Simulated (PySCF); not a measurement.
## Electronic structure of C$_{6}$H$_{7}$FO (SMILES FCC1=CCC=CO1) in real space

```yaml
atoms:
  - { symbol: F, position_ang: [2.9209, -0.9236, -0.0162] }
  - { symbol: C, position_ang: [2.2941, 0.2620, 0.2482] }
  - { symbol: C, position_ang: [0.8022, 0.1445, 0.0997] }
  - { symbol: C, position_ang: [0.1518, -0.9573, -0.2438] }
  - { symbol: C, position_ang: [-1.3434, -1.0108, -0.3733] }
  - { symbol: C, position_ang: [-1.9181, 0.3417, -0.0629] }
  - { symbol: C, position_ang: [-1.1600, 1.3729, 0.2696] }
  - { symbol: O, position_ang: [0.2038, 1.3525, 0.3733] }
  - { symbol: H, position_ang: [2.6912, 1.0069, -0.4515] }
  - { symbol: H, position_ang: [2.5554, 0.5503, 1.2733] }
  - { symbol: H, position_ang: [0.7077, -1.8592, -0.4398] }
  - { symbol: H, position_ang: [-1.7553, -1.7657, 0.3090] }
  - { symbol: H, position_ang: [-1.6240, -1.3204, -1.3883] }
  - { symbol: H, position_ang: [-2.9880, 0.4586, -0.1174] }
  - { symbol: H, position_ang: [-1.5428, 2.3559, 0.4983] }
```

Geometry: GFN2-xTB.

Level of theory: PySCF 2.14.0, PBE0/pcSseg-1, SCF density, gas phase, non-relativistic.

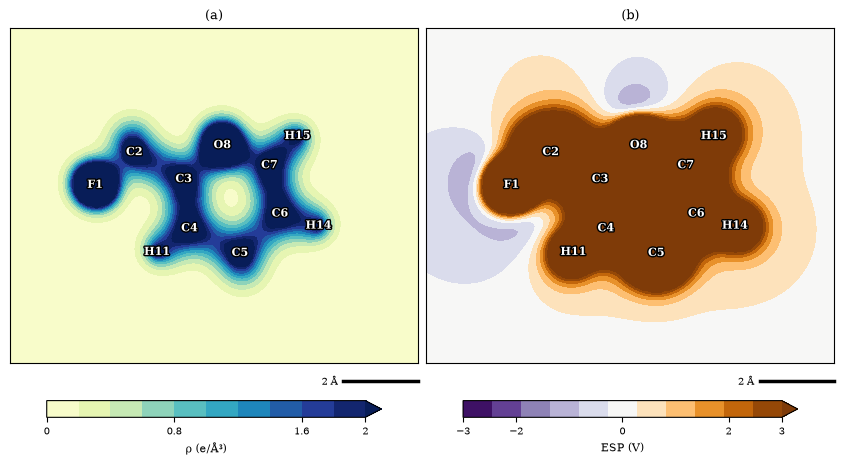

Figure 1. (a) electron density; (b) molecular electrostatic potential on the plane of atoms C6, C7 and H15.

### Describe what can be read from this map.

Atoms in the plane: F, C, O and H. C–C (1.32 Å): ρ at the midpoint is about 2.3 e/Å³. C–F (1.37 Å): the density is about 2.1 e/Å³ at the midpoint, with its minimum of 1.7 e/Å³ about 0.5 Å from C. C–O (1.37 Å): ρ is about 2.2 e/Å³ halfway, with its minimum of 1.9 e/Å³ about 0.5 Å from C. C–H (1.08 Å): ρ at the midpoint is about 2 e/Å³. C–C (1.50 Å): the density is about 1.7 e/Å³ at the midpoint. In this plane, outside the dense part of the molecule, the potential is most negative (−1.1 V) near O8.

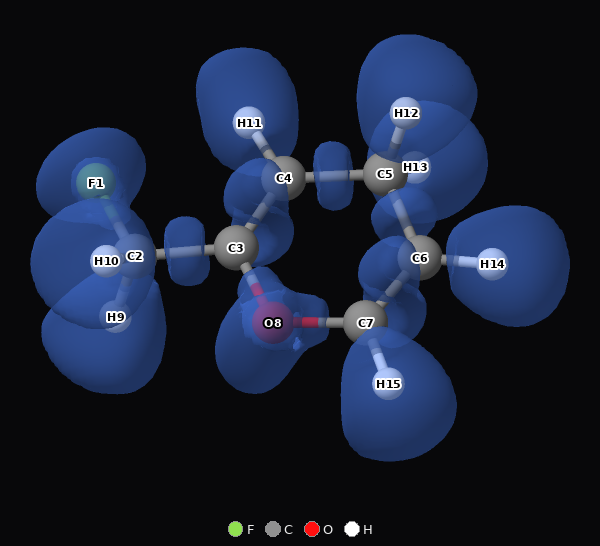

Figure 2. Isosurface of the ELF at 0.75 (blue), seen at a tilt. Only the valence region is drawn (cores and ρ < 0.01 e/Å³ removed).

### Identify the bonds, lone pairs and shells in this picture.

At this value the surface marks out five regions between bonded C–C atoms (shared pairs), seven regions around hydrogen nuclei, one region on F in which the atom's valence shell and bonds are merged and one region on O in which the atom's valence shell and bonds are merged. Profiles from the grid: C–C (1.32 Å): the ELF peaks at about 0.90 between the atoms (a short, multiple covalent bond). C–F (1.37 Å): the ELF peaks at about 0.85 between the atoms: a polar covalent bond.

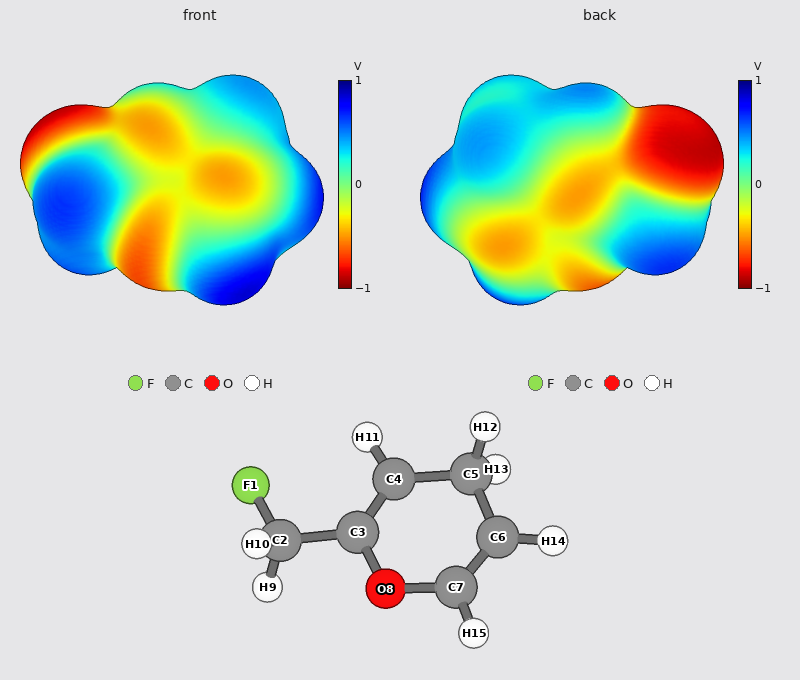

Figure 3. The molecular electrostatic potential painted on the density surface at 0.001 e/bohr³, seen from the front and from behind; red is negative and blue positive. The bare structure is drawn below in the same view.

### Which sites attract a positive test charge, and which a negative one?

A positive charge is drawn to the negative regions and a negative charge to the positive ones. The most negative region (about −0.9 V) lies over F1, the most positive (about +0.8 V) over H15.

### How polar is the molecule by this calculation?

Its dipole moment is 1.42 D.

The PBE0/pcSseg-1 NMR shielding run behind this (15 atoms in its input) needed 24 s (wall time) on one thread of Arm Neoverse V2, with a peak memory of 0.76 GiB. The host was shared with other jobs.
